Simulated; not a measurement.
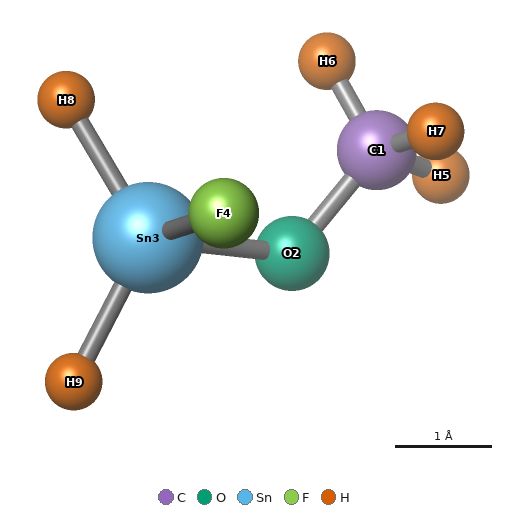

**Figure 1.** The input geometry (ball-and-stick view, seen at a tilt; atoms are numbered from 1 in the order of the input). Sticks mark near contacts. Bond lengths as drawn: C–H 1.09 to 1.10 Å, C–O 1.41 Å, F–Sn 1.92 Å, H–Sn 1.69 to 1.70 Å and O–Sn 1.95 Å.

Run report: CH$_{5}$FOSn (charge −1), geometry relaxation (part 1 of 2)

The run: geometry relaxation of CH$_{5}$FOSn, charge −1, multiplicity 2. Method and program: wB97X-V/def2-SVP, UKS, core potentials def2-SVP.

The geometry comes from this level: PBE0-D4/def2-TZVP. Figures and captions count atoms from 1; the log counts them from 0 in places.

Input
```yaml
crystal:
  periodic: [false, false, false]
  atoms:
    - {symbol: C, position_ang: [0.518500, 1.372900, 0.070100]}
    - {symbol: O, position_ang: [0.868000, 0.081800, -0.373800]}
    - {symbol: Sn, position_ang: [-0.399500, -1.388400, -0.243800]}
    - {symbol: F, position_ang: [-0.697400, -1.629400, 1.640500]}
    - {symbol: H, position_ang: [1.313300, 2.060500, -0.231100]}
    - {symbol: H, position_ang: [-0.420600, 1.731700, -0.373400]}
    - {symbol: H, position_ang: [0.422100, 1.418200, 1.160900]}
    - {symbol: H, position_ang: [-1.916000, -0.924300, -0.859900]}
    - {symbol: H, position_ang: [0.399900, -2.769100, -0.806400]}
basis:
  gaussian:
    orbitals: def2-SVP
total_charge: -1
magnetization:
  spin_polarized: true
  initial_magnetization: 1
hamiltonian:
  xc: {name: wB97X-V}
relax: {}
```

Hardware: 1 thread of Intel Xeon (Granite Rapids), 32 GiB of memory available, shared host.

Launched with:
```bash
dft run run.yaml --threads 1 --pin off --max-ram 3480MiB --events-out events.jsonl --progress --plain --runs-dir runs
```

What the program printed
```
The last accepted step is kept in runs//last_step.txt (removed where the run ends without a failure and the disk answers)
Functional definition: wB97X-V
  name "wB97X-V"
  parameter omega = 0.3/bohr
  parameter cx = 0.167
  parameter cx1 = 0.603
  parameter cx2 = 1.194
  parameter css0 = 0.556
  parameter css1 = -0.257
  parameter cos0 = 1.219
  parameter cos1 = -1.850
  parameter b = 6.0
  parameter c = 0.01
  exchange = spin_sum(e_x_unif_sr(omega)*poly(b97_u_x, 1 - cx, cx1, cx2)) + cx*exact_x_sr(omega) + exact_x_lr(omega)
  correlation = spin_sum(e_c_pw_same_spin*poly(b97_u_same, css0, css1))
      + integral(e_c_pw_opposite_spin*poly(b97_u_opposite, cos0, cos1)) + vv10(b, c)
1089 factors; integrals over basis functions are off by at most 3.3e-4 eV
311 factors; integrals over basis functions are off by at most 4.6e-7 eV
mean field evaluation 1: about -11703.6128 eV, gradient 1.6e1 eV
mean field evaluation 2: about -11704.0118 eV, gradient 1.5e1 eV
mean field evaluation 4: about -11704.7483 eV, gradient 6.6e-1 eV
mean field evaluation 8: about -11704.7905 eV, gradient 7.6e-2 eV
mean field evaluation 16: about -11704.7931 eV, gradient 2.7e-2 eV
mean field evaluation 32: about -11704.9286 eV, gradient 1.1e-5 eV
mean field -11704.92858991 eV, -430.1481917935 hartree, gradient 2.2e-6 eV, S^2 0.753390; 4 other end points of the search recorded, 0 dependent functions left out
the calculation of the forces begins
reference -11704.92858977 eV, -430.1481917885 hartree; 26, 25 occupied and 67, 68 virtual orbitals, 1089 factors
relax step   1: F+E_penalty+E_count = -11704.92858991 eV  Δ(F+E_penalty+E_count) = +0.000e0 eV  max|allowed force component| = 3.178e0 eV/Å  Δτ_max = 0.0000 Å  (163 SCF iters, accepted)
these checks for a lower state are left out or cut short: starts, cluster_reference, orbital_swaps, neighbouring_geometries, increment
1089 factors; integrals over basis functions are off by at most 3.6e-4 eV
311 factors; integrals over basis functions are off by at most 4.9e-7 eV
mean field -11705.61986966 eV, -430.1735958559 hartree, gradient 1.1e-5 eV, S^2 0.752050; 0 other end points of the search recorded, 0 dependent functions left out
[... from here on the field's lines of each further geometry are left out, up to the last ...]
relax step   2: F+E_penalty+E_count = -11705.61986966 eV  Δ(F+E_penalty+E_count) = -6.913e-1 eV  max|allowed force component| = 1.639e0 eV/Å  Δτ_max = 0.1948 Å  (66 SCF iters, accepted)
relax step   3: F+E_penalty+E_count = -11706.16281863 eV  Δ(F+E_penalty+E_count) = -5.429e-1 eV  max|allowed force component| = 3.650e0 eV/Å  Δτ_max = 0.1953 Å  (43 SCF iters, accepted)
relax step   4: F+E_penalty+E_count = -11706.54891342 eV  Δ(F+E_penalty+E_count) = -3.861e-1 eV  max|allowed force component| = 2.306e0 eV/Å  Δτ_max = 0.2000 Å  (37 SCF iters, accepted)
relax step   5: F+E_penalty+E_count = -11706.83250058 eV  Δ(F+E_penalty+E_count) = -2.836e-1 eV  max|allowed force component| = 7.064e-1 eV/Å  Δτ_max = 0.1029 Å  (36 SCF iters, accepted)
relax step   6: F+E_penalty+E_count = -11706.88639723 eV  Δ(F+E_penalty+E_count) = -5.390e-2 eV  max|allowed force component| = 2.739e-1 eV/Å  Δτ_max = 0.0763 Å  (36 SCF iters, accepted)
relax step   7: F+E_penalty+E_count = -11706.89983907 eV  Δ(F+E_penalty+E_count) = -1.344e-2 eV  max|allowed force component| = 1.261e-1 eV/Å  Δτ_max = 0.0684 Å  (36 SCF iters, accepted)
relax step   8: F+E_penalty+E_count = -11706.92351601 eV  Δ(F+E_penalty+E_count) = -2.368e-2 eV  max|allowed force component| = 2.738e-1 eV/Å  Δτ_max = 0.1967 Å  (36 SCF iters, accepted)
relax step   9: F+E_penalty+E_count = -11706.93838247 eV  Δ(F+E_penalty+E_count) = -1.487e-2 eV  max|allowed force component| = 3.007e-1 eV/Å  Δτ_max = 0.1285 Å  (37 SCF iters, accepted)
relax step  10: F+E_penalty+E_count = -11706.97240497 eV  Δ(F+E_penalty+E_count) = -3.402e-2 eV  max|allowed force component| = 3.833e-1 eV/Å  Δτ_max = 0.1944 Å  (35 SCF iters, accepted)
relax step  11: F+E_penalty+E_count = -11706.99932835 eV  Δ(F+E_penalty+E_count) = -2.692e-2 eV  max|allowed force component| = 3.051e-1 eV/Å  Δτ_max = 0.1997 Å  (35 SCF iters, accepted)
relax step  12: F+E_penalty+E_count = -11707.00877622 eV  Δ(F+E_penalty+E_count) = -9.448e-3 eV  max|allowed force component| = 3.090e-1 eV/Å  Δτ_max = 0.1157 Å  (35 SCF iters, accepted)
relax step  13: F+E_penalty+E_count = -11707.01343924 eV  Δ(F+E_penalty+E_count) = -4.663e-3 eV  max|allowed force component| = 1.079e-1 eV/Å  Δτ_max = 0.1285 Å  (36 SCF iters, accepted)
relax step  14: F+E_penalty+E_count = -11707.01382391 eV  Δ(F+E_penalty+E_count) = -3.847e-4 eV  max|allowed force component| = 1.448e-1 eV/Å  Δτ_max = 0.0326 Å  (36 SCF iters, accepted)
relax step  15: F+E_penalty+E_count = -11707.01449091 eV  Δ(F+E_penalty+E_count) = -6.670e-4 eV  max|allowed force component| = 1.738e-1 eV/Å  Δτ_max = 0.0536 Å  (34 SCF iters, accepted)
relax step  16: F+E_penalty+E_count = -11707.01558930 eV  Δ(F+E_penalty+E_count) = -1.098e-3 eV  max|allowed force component| = 6.977e-2 eV/Å  Δτ_max = 0.0131 Å  (37 SCF iters, accepted)
relax step  17: F+E_penalty+E_count = -11707.01582511 eV  Δ(F+E_penalty+E_count) = -2.358e-4 eV  max|allowed force component| = 2.112e-2 eV/Å  Δτ_max = 0.0129 Å  (29 SCF iters, accepted)
the calculation of the forces begins
reference -11707.01585635 eV, -430.2248974204 hartree; 26, 25 occupied and 67, 68 virtual orbitals, 1089 factors
relax step  18: F+E_penalty+E_count = -11707.01585774 eV  Δ(F+E_penalty+E_count) = -3.263e-5 eV  max|allowed force component| = 8.662e-3 eV/Å  Δτ_max = 0.0045 Å  (27 SCF iters, accepted)
1089 factors; integrals over basis functions are off by at most 3.9e-4 eV
311 factors; integrals over basis functions are off by at most 5.1e-7 eV
mean field evaluation 192: about -11707.0159 eV, gradient 6.8e-5 eV
```

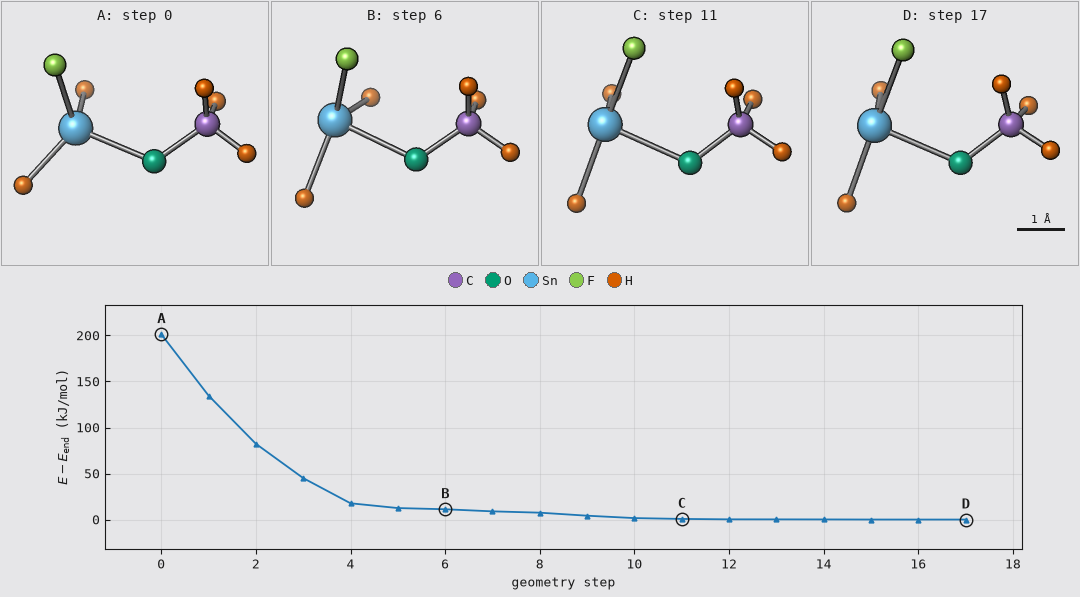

**Figure 2.** Frames of the relaxation (ball-and-stick view, seen at a tilt) above the curves, on which the letters mark them (the first geometry is step 0 here and step 1 in the log).

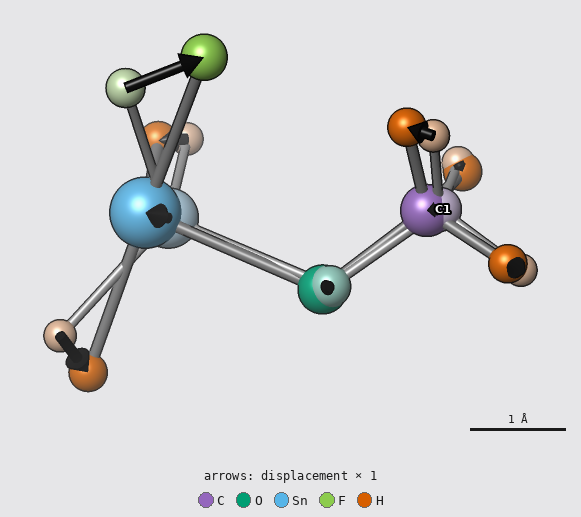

**Figure 3.** Start (faint) and end (solid) with the displacements as black arrows, at true length (ball-and-stick view, seen at a tilt). The two geometries are laid on each other by the best rigid fit. After 17 geometry steps the energy has fallen by 201.4 kJ/mol. The largest force component goes from 3.2 to 0.0087 eV/Å. The largest move after the best rigid fit is that of F4, 0.89 Å. Largest moves by element: F 0.89 Å, H 0.65 Å, Sn 0.35 Å, O 0.14 Å, C 0.14 Å. Among the contacts that change: Sn3–H9 1.692 → 1.855 Å, Sn3–F4 1.923 → 2.060 Å, O2–Sn3 1.945 → 2.049 Å, Sn3–H8 1.701 → 1.774 Å. Among the angles that change: F4–Sn3–H9 107.3° → 163.8°, H8–Sn3–H9 121.6° → 99.7°, O2–Sn3–H9 106.7° → 88.4°. (Atoms are counted from 1 in the order of the input.)

```
mean field -11707.01585774 eV, -430.2248974717 hartree, gradient 2.4e-5 eV, S^2 0.756161; 1 other end points of the search recorded, 0 dependent functions left out
the calculation of the forces begins
reference -11707.01585635 eV, -430.2248974204 hartree; 26, 25 occupied and 67, 68 virtual orbitals, 1089 factors
Total energy: -11707.01585635 eV, -430.2248974204 hartree
Atom 0 at     0.517426     1.232352     0.109923 Å, force     0.001199     0.002961     0.006274 eV/Å
Atom 1 at     0.812640     0.005571    -0.460043 Å, force    -0.001343    -0.001584     0.001044 eV/Å
Atom 2 at    -0.352069    -1.625217    -0.032787 Å, force     0.002405     0.007150    -0.002084 eV/Å
Atom 3 at    -0.768497    -0.778977     1.798915 Å, force    -0.000997    -0.002649    -0.000928 eV/Å
Atom 4 at     1.399851     1.912096     0.049284 Å, force    -0.004094    -0.001979     0.000445 eV/Å
Atom 5 at    -0.316981     1.767417    -0.411303 Å, force     0.003501    -0.000400     0.001085 eV/Å
Atom 6 at     0.218423     1.154792     1.174123 Å, force     0.001325     0.000169    -0.008662 eV/Å
Atom 7 at    -1.891048    -1.199568    -0.806086 Å, force    -0.001589    -0.002423     0.001947 eV/Å
Atom 8 at     0.468555    -2.514565    -1.438927 Å, force    -0.000407    -0.001245     0.000879 eV/Å
Dipole moment:    -0.063524    -0.095100     0.017081 e Å
```

Trajectory as extended XYZ (Å, eV, eV/Å), 18 frames, from step=1 to step=18
```
9
Properties=species:S:1:pos:R:3:forces:R:3 step=1 energy=-11704.92859
C     0.5185    1.3729    0.0701    0.5036  -1.4342  -0.4004
O     0.8680    0.0818   -0.3738    1.0686   2.0988   0.7484
Sn   -0.3995   -1.3884   -0.2438   -1.4502  -2.0011  -3.1780
F    -0.6974   -1.6294    1.6405    0.0969   0.3947   2.8631
H     1.3133    2.0605   -0.2311    0.3067   0.4893  -0.0811
H    -0.4206    1.7317   -0.3734   -0.4537   0.1904  -0.1929
H     0.4221    1.4182    1.1609   -0.1330   0.1598   0.5422
H    -1.9160   -0.9243   -0.8599   -0.0765   0.1258  -0.1076
H     0.3999   -2.7691   -0.8064    0.1376  -0.0236  -0.1937
9
Properties=species:S:1:pos:R:3:forces:R:3 step=2 energy=-11705.61987
C     0.5201    1.3539    0.0920    0.1369  -1.0177  -0.1869
O     0.8787    0.0574   -0.2926    0.0240   0.4950  -0.0419
Sn   -0.4610   -1.4722   -0.3251   -1.3432  -1.4960   1.6389
F    -0.5989   -1.4780    1.7135    0.4102   0.6867   0.4311
H     1.3145    2.0576   -0.2172    0.1149   0.1980  -0.0119
H    -0.4217    1.7021   -0.3836   -0.1584   0.0887  -0.0191
H     0.3949    1.4471    1.1889   -0.0893   0.0718   0.1376
H    -1.9604   -0.9073   -0.9098    0.1002   0.7557  -0.9218
H     0.4222   -2.8065   -0.8831    0.8048   0.2179  -1.0260
9
Properties=species:S:1:pos:R:3:forces:R:3 step=3 energy=-11706.16282
C     0.5083    1.3159    0.1060   -0.0670  -0.8406  -0.0009
O     0.8552    0.0024   -0.2068   -0.5026  -0.1071  -0.6506
Sn   -0.5421   -1.5688   -0.3252   -0.2516  -0.0487   3.6496
F    -0.5121   -1.3451    1.8272   -0.0065   0.0676  -1.0792
H     1.3071    2.0165   -0.2330   -0.0155   0.0057   0.0371
H    -0.4359    1.6578   -0.3913    0.0516   0.0199   0.1050
H     0.3747    1.4716    1.2062   -0.0512  -0.0107  -0.1852
H    -1.9508   -0.8273   -0.9974   -0.0515   0.8420  -0.9037
H     0.4840   -2.7690   -1.0027    0.8942   0.0717  -0.9720
```

The run behind this (9 atoms in its input) took 4.1 min of wall time on one thread of Intel Xeon 6975P-C (Granite Rapids). The machine was shared, so the time is rough. The program was a development build.
